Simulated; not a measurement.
SiCl3: single-point calculation

- system: SiCl3 (Fm-3m, 4 atoms in the cell)
- method: DFT, PBE, plane waves, PAW, no spin polarisation

The structure was made by swapping elements on the sites of another compound; it need not be a known phase. Some settings of this run were made unusual or wrong on purpose.

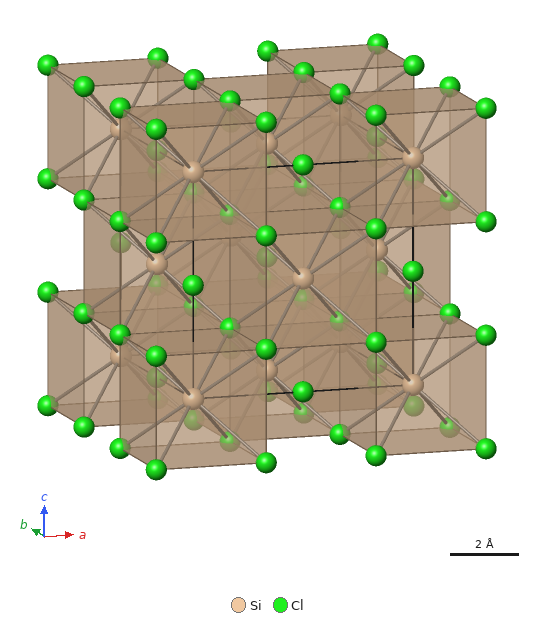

The structure (polyhedral view of the cell 4 times as large as that of the calculation, set on its symmetry axes, seen slightly off an axis; polyhedra are completed across the faces of the cell).

## Input
```yaml
crystal:
  lattice:
    - [0.0, 3.4236279691, 3.4236279691]
    - [3.4236279691, 0.0, 3.4236279691]
    - [3.4236279691, 3.4236279691, 0.0]
  atoms:
    - { symbol: Si, position: [0.0, 0.0, 0.0] }
    - { symbol: Cl, position: [0.5, 0.5, 0.5] }
    - { symbol: Cl, position: [0.25, 0.25, 0.25] }
    - { symbol: Cl, position: [0.75, 0.75, 0.75] }
basis:
  ecutwfc: 420
kpoints:
  mp_grid: { grid: [1, 1, 1] }
hamiltonian:
  xc: pbe
scf:
  occupations: { method: gaussian, width: 0.1 }
  max_iter: 75
output:
  forces: true
  eigenvalues: true
  stress: true
```

Launched with:
```bash
dft run input.yaml --threads 1 --pin off --max-ram 2560MiB --backend cpu --events-out ev --progress --plain --runs-dir out
```

## What the program printed
```
Engine: dft, x86_64-unknown-linux-gnu
Pseudopotentials: kind: paw
Pseudopotential: Si, paw, valence charge 4, recommended cutoff 420 eV (normal), Si.paw
Pseudopotential: Cl, paw, valence charge 7, recommended cutoff 420 eV (normal), Cl.paw
Functional definition: PBE
  parameter kappa = 0.804
  parameter beta = 0.06672455060314922
  exchange = pbe_x(kappa = kappa, mu = beta*pi^2/3)
  correlation = pbe_c(beta = beta)
Crystal: 4 atoms, lattice volume = 80.258 Å³
Basis set: ecut = 420 eV, 1471 PW (Γ), exchange–correlation on 72×72×72 points (8 copies of the dense FFT grid, shifted against one another)
Bands: 17, of which v1, the nominal top of the filled ones, is band 13 counted from 1 (12 counted from 0)
Symmetry: 48 space group operations
Space group: Fm-3m (ITA 225), of the structure as read, at distance tolerance 4.3e-5 Å
k-points: 1
Non-local potential: Si, projectors of the file, l = 0: 2, l = 1: 2, l = 2: 2
Non-local potential: Cl, projectors of the file, l = 0: 2, l = 1: 2, l = 2: 2
PAW form: soft (Blöchl's): semilocal exchange-correlation on the pseudo side does not see the compensation charge
PAW one-centre angular grid: Si, 110 points (default); XC on 64 Gauss nodes
PAW one-centre angular grid: Cl, 110 points (default); XC on 64 Gauss nodes
Initial density: superposition of atomic densities (neutral atoms: chi_scale 0, normalization atom), corrected by the library's trained network
Initial wavefunctions: pseudopotential atomic-orbital guess
Functional: x = pbe(κ = 0.804, μ = 0.2195149727645171), c = pbe(β = 0.06672455060314922)
SCF iter   1: F=—  HF=-3876.506214 eV  |F-HF|=—  |Δ(HF+E_count)|=         —  Δρ=3.31e-2  dr2=2.04e0  ethr=1.77e-3  ⟨swp⟩=8.0  Hψ=98  notcnv=0
preconditioner: auto → none  [insulator: Δε(μ)=4.764 eV  Ē_g=9.320 eV  σ=0.100 eV  W_gap=0.83  n_scr=14 (ndim 8)  ℏωp=20.7 eV  f_vac=0.000  D(μ)=21.20/eV (n_scr^D=458)  ε∞_Penn≈5.9]
SCF iter   2: F=—  HF=-3876.175783 eV  |F-HF|=—  |Δ(HF+E_count)|=   3.30e-1  Δρ=1.43e-2  dr2=4.10e-1  ethr=1.77e-3  ⟨swp⟩=2.0  Hψ=33  notcnv=0
SCF iter   3: F=—  HF=-3876.095782 eV  |F-HF|=—  |Δ(HF+E_count)|=   8.00e-2  Δρ=2.61e-3  dr2=1.15e-2  ethr=1.64e-3  ⟨swp⟩=2.0  Hψ=21  notcnv=0
SCF iter   4: F=—  HF=-3876.095220 eV  |F-HF|=—  |Δ(HF+E_count)|=   5.62e-4  Δρ=3.61e-4  dr2=8.51e-5  ethr=4.60e-5  ⟨swp⟩=1.0  Hψ=25  notcnv=0
SCF iter   5: F=—  HF=-3876.095396 eV  |F-HF|=—  |Δ(HF+E_count)|=   1.77e-4  Δρ=7.04e-5  dr2=5.64e-6  ethr=3.40e-7  ⟨swp⟩=2.0  Hψ=28  notcnv=0
SCF iter   6: F=—  HF=-3876.095396 eV  |F-HF|=—  |Δ(HF+E_count)|=   2.28e-7  Δρ=1.48e-5  dr2=3.39e-7  ethr=2.25e-8  ⟨swp⟩=2.0  Hψ=28  notcnv=0
SCF iter   7: F=-3876.095396 eV  HF=-3876.095396 eV  |F-HF|=1.44e-9  |Δ(HF+E_count)|=   5.98e-8  Δρ=1.20e-6  dr2=1.95e-9  ethr=4.00e-10  ⟨swp⟩=5.0  Hψ=69  notcnv=0
SCF 1 converged in 7 iterations: F = -3876.095396 eV  dr2 = 1.95e-9
  greatest PAW one-centre occupation: 0.925 electrons in one spin orbital (limit 2), on the Cl atom at site 3 (counted from 0), in its partial waves of l = 0
```

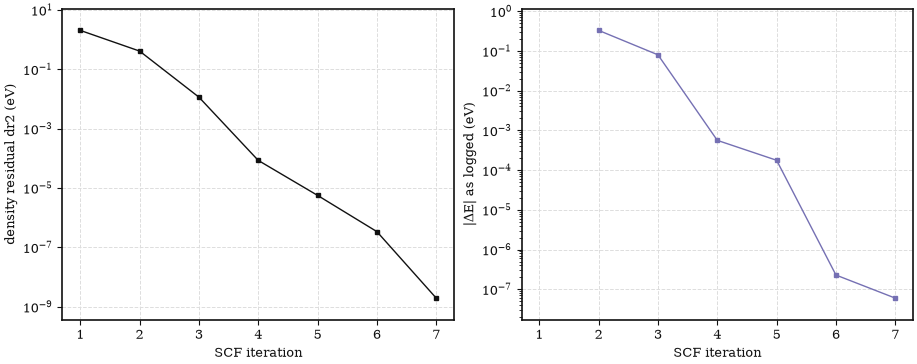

Convergence of the self-consistent field: density residual dr2 and size of the energy change against the SCF iteration. The residual falls at every step.

```
SCF converged after 7 iterations
Free energy (F): -3876.095396 eV
Harris-Foulkes:  -3876.095396 eV  (|F-HF|=1.44e-9)
Internal energy: -3875.989393 eV  (E = F + TS)
E sigma→0 (E₀):  -3876.042394 eV
Entropy (-TS):   -0.106003 eV (-26.501 meV/atom)
Fermi energy:    3.138040 eV
--- Per-component energies (eV) ---
  E_band       = -24.334316
  E_kinetic    = 503.678063
  E_local      = -577.232592  (includes V_loc(G=0)·N_el)
  E_nonlocal   = 110.507109
  E_hartree    = 166.484298
  E_xc         = -370.959737
  E_vxc        = -405.373747  (∫ρ·V_xc dr)
  E_paw        = -2486.479908  (= ΣΔE_a)
  E_vpaw       = 11.118223  (= ΣTr[D̂ρ^β])
  E_aug_tail   = 0.000288  (compensation charges beyond the density's cutoff)
  E_ewald      = -1221.986915
  E_smearing   = -0.106003  (= −TS)
  E_closure    = 0.000000  (closes the sum)
  Σ components = -3876.095396   (vs F -3876.095396, Δ=0.00e0)
--- Forces (eV/Å), atoms counted from 1 ---
  atom   1  Si    -0.00000000    -0.00000000     0.00000000
  atom   2  Cl     0.00000000    -0.00000000     0.00000000
  atom   3  Cl    -0.00000000    -0.00000000    -0.00000000
  atom   4  Cl    -0.00000000    -0.00000000     0.00000000
  max |Σ_I F_I| component: 1.14e-23 eV/Å
--- Stress (GPa, compression-positive) ---
      -14.014969       0.000000      -0.000000
       -0.000000     -14.014969       0.000000
        0.000000       0.000000     -14.014969
  P = ⅓ Tr σ = -14.0150 GPa (-140.150 kbar)
--- Band table (eV) ---
  k-point 0: bands = ["-11.1183", "-9.1915", "-8.6396", "0.1860", "1.4233", "1.4233", "1.4233", "1.5508", "1.5508", "1.5508", "3.0696", "3.0696", "3.0696", "8.1087", "8.1087", "8.1087", "11.0530"]
```

## Outcome

- outcome: converged
- space group (tolerance 0.01 Å): Fm-3m (225)
- electrons treated: 25
- free energy: −3876.0954 eV
- Fermi energy: 3.138 eV
- gap on the k-point mesh: none (metallic)
- pressure: −14.01 GPa
- largest force (length of the vector): under 0.001 eV/Å
- hardware: 1 thread of Intel Xeon (Granite Rapids), 192 GiB of memory available, shared host
- peak memory: 0.33 GiB

## What went wrong

The input was spoiled on purpose: one k-point for a small cell (`kpoints.mp_grid.grid`). One point cannot sample the zone of a small cell. The run converged all the same; its numbers are those of the faulty input and shouldn't be used.

The run behind this (4 atoms in its input) took 0.4 s of wall time on one thread of Intel Xeon 6975P-C (Granite Rapids). The machine was shared, so the time is rough. The program was a development build.
